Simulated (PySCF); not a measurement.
## Run report: AlF, single-point calculation

- system: AlF
- method: RKS-based PBE0, Al def2-TZVP, F def2-TZVP; non-relativistic Hamiltonian; density fitting (PySCF 2.14.0)

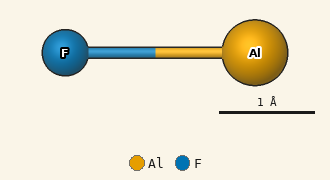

The structure (ball-and-stick view, seen on its broad side). Sticks mark near contacts. Bond lengths as drawn: Al–F 2.00 Å.

Input
```python
from pyscf import gto, scf, dft
mol = gto.M(atom='''
Al     0.000000     0.000000     0.000000
F      0.000000     0.000000     1.995000''',
    basis={'Al': 'def2-TZVP', 'F': 'def2-TZVP'},
    charge=0, spin=0)
mf = dft.RKS(mol, xc='PBE0')
mf.grids.atom_grid = (50, 194)
aux = {'Al': 'def2-universal-JKFIT', 'F': 'def2-universal-JKFIT'}
mf = mf.density_fit(auxbasis=aux)
mf.conv_tol = 1e-08
mf.diis_space = 10
mf.max_cycle = 60
mf.init_guess = 'minao'
mf.verbose = 4
mf.kernel()
```

The script is an equivalent of the set-up of the self-consistent field. The run itself was carried out by a driver, which started from the orbitals of the step before it where there was one and computed the further properties.

Machine: 2 threads of Arm Neoverse V2, 24 GiB of memory available, shared host.

Launched with:
```bash
OMP_NUM_THREADS=2 python axn.py task.json out
```

Output
```
init E= -341.931438762108
  HOMO = -0.268112654343213  LUMO = -0.0623117415349594  gap/eV = 5.60013
cycle= 1 E= -342.037982652938  delta_E= -0.107  |g|= 0.725  |ddm|= 0.759
  HOMO = -0.14556247875523  LUMO = -0.0624203849289034  gap/eV = 2.26241
cycle= 2 E= -340.250656655337  delta_E= 1.79  |g|= 3.12  |ddm|= 1.68
  HOMO = -0.280460461349584  LUMO = -0.0702312483289961  gap/eV = 5.72063
cycle= 3 E= -342.142187717108  delta_E= -1.89  |g|= 0.141  |ddm|= 1.33
  HOMO = -0.285231172598975  LUMO = -0.0715594662716909  gap/eV = 5.81430
cycle= 4 E= -342.143855180563  delta_E= -0.00167  |g|= 0.0568  |ddm|= 0.0818
  HOMO = -0.283415028809138  LUMO = -0.0682815446166407  gap/eV = 5.85408
cycle= 5 E= -342.144504663224  delta_E= -0.000649  |g|= 0.0059  |ddm|= 0.0332
  HOMO = -0.283504564102337  LUMO = -0.0681732880465036  gap/eV = 5.85946
cycle= 6 E= -342.144511364522  delta_E= -6.7e-06  |g|= 0.000756  |ddm|= 0.00377
  HOMO = -0.283578417349936  LUMO = -0.0682298131784194  gap/eV = 5.85993
cycle= 7 E= -342.144511430203  delta_E= -6.57e-08  |g|= 0.00027  |ddm|= 0.0006
  HOMO = -0.283563517391592  LUMO = -0.0682267258917726  gap/eV = 5.85961
cycle= 8 E= -342.144511441261  delta_E= -1.11e-08  |g|= 5.99e-05  |ddm|= 0.000123
  HOMO = -0.283562852731677  LUMO = -0.0682277114662468  gap/eV = 5.85957
cycle= 9 E= -342.144511441969  delta_E= -7.08e-10  |g|= 5.25e-06  |ddm|= 4.01e-05
  HOMO = -0.283562872243728  LUMO = -0.0682281938328215  gap/eV = 5.85956
```

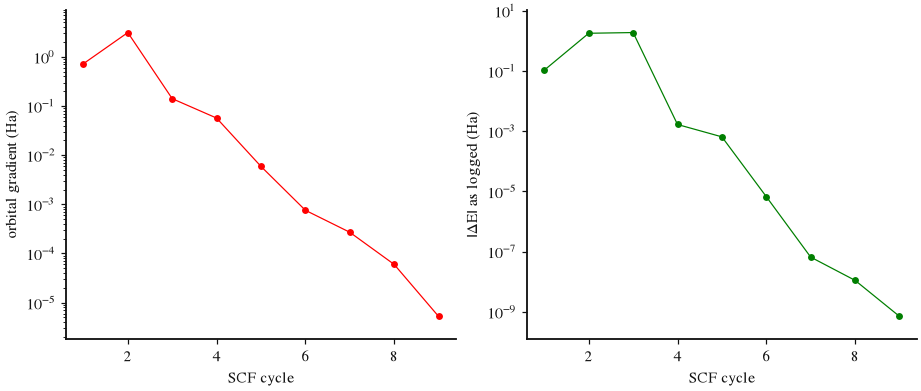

Convergence of the self-consistent field: orbital gradient and size of the energy change against the SCF cycle. The residual comes down, with one marked jump up, by a factor of about 4, at step 2.

```
Extra cycle  E= -342.144511441963  delta_E= 5.68e-12  |g|= 8.41e-06  |ddm|= 7.25e-06
converged SCF energy = -342.144511441963
```

Results in brief

- outcome: converged
- SCF energy: −342.144511 hartree
- wall time: 0.9 s (CPU time 1.5 s)
- peak memory: 0.27 GiB
